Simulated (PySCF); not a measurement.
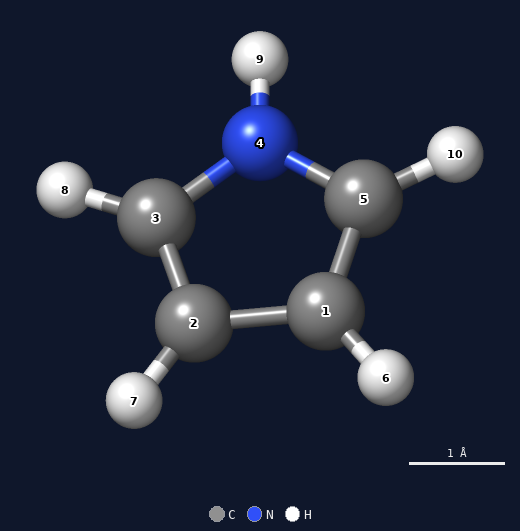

Fig. 1: The structure as given in the input (ball-and-stick view, seen at a tilt; atoms are numbered from 1 in the order of the input). Bond lengths as drawn: C–C 1.37 to 1.42 Å, C–H 1.08 Å, C–N 1.36 Å and H–N 1.00 Å.

## Run report: C4H5N, single-point calculation

- system: C4H5N
- method: r2SCAN/def2-SVP, RKS (PySCF 2.14.0)

The geometry comes from this level: PBE0-D4/def2-TZVP.

Input file (run.py):
```python
from pyscf import gto, dft

mol = gto.Mole()
mol.atom = '''
C      0.726789     1.122686    -1.807334
C      1.417673    -1.368918    -1.114560
C      0.170642    -1.931867     1.085837
N     -1.238527     0.124911     1.735524
C     -0.918596     1.996118    -0.006425
H      1.363059     2.160713    -3.441947
H      2.686246    -2.611224    -2.115359
H      0.174611    -3.617503     2.229310
H     -2.346851     0.243775     3.268659
H     -1.878010     3.784366     0.171398
'''
mol.verbose = 3
mol.unit = 'bohr'
mol.max_memory = 1860
mol.spin = 0
mol.basis = 'def2-svp'
mol.build()

mf = dft.RKS(mol)
mf.xc = 'r2scan'
mf.grids.level = 5
mf.conv_tol = 1e-10
mf.kernel()
if not mf.converged:
    mf = mf.newton().run(mf.mo_coeff, mf.mo_occ)

e_tot = mf.e_tot
print('E = %.10f Eh' % e_tot)
```

Launched with:
```bash
OMP_NUM_THREADS=1 python run.py
```

The program's output:
```
converged SCF energy = -209.89426331341
E = -209.8942633134 Eh
```

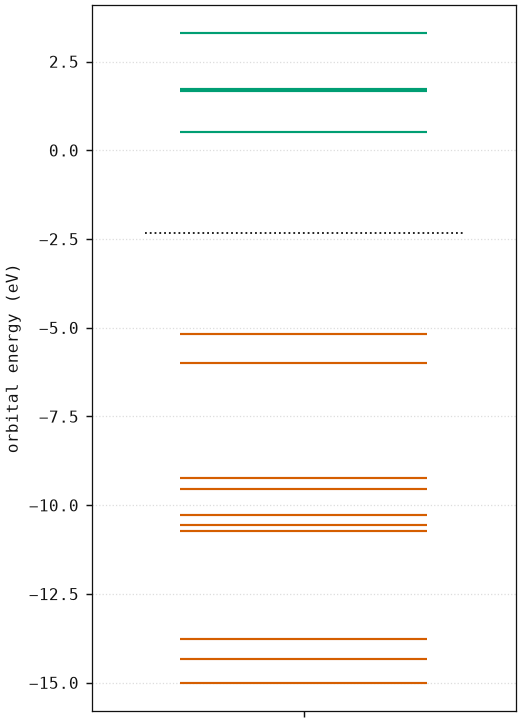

Fig. 2: Orbital energies near the frontier; the dotted line parts filled from empty levels, and levels within 0.02 eV of each other stand side by side. Highest filled −5.18 eV, lowest empty 0.50 eV, 5.68 eV apart.

Summary:

| quantity | value |
| --- | --- |
| outcome | converged |
| total energy | −209.894263 hartree |
| basis functions | 95 |
| HOMO | −5.18 eV |
| LUMO | 0.50 eV |
| dipole moment | 2.03 D |
| hardware | 1 thread of Intel Xeon @ 2.70GHz, 189 GiB of memory available, shared host |
| wall time | 60 s |
| peak memory | 0.53 GiB |
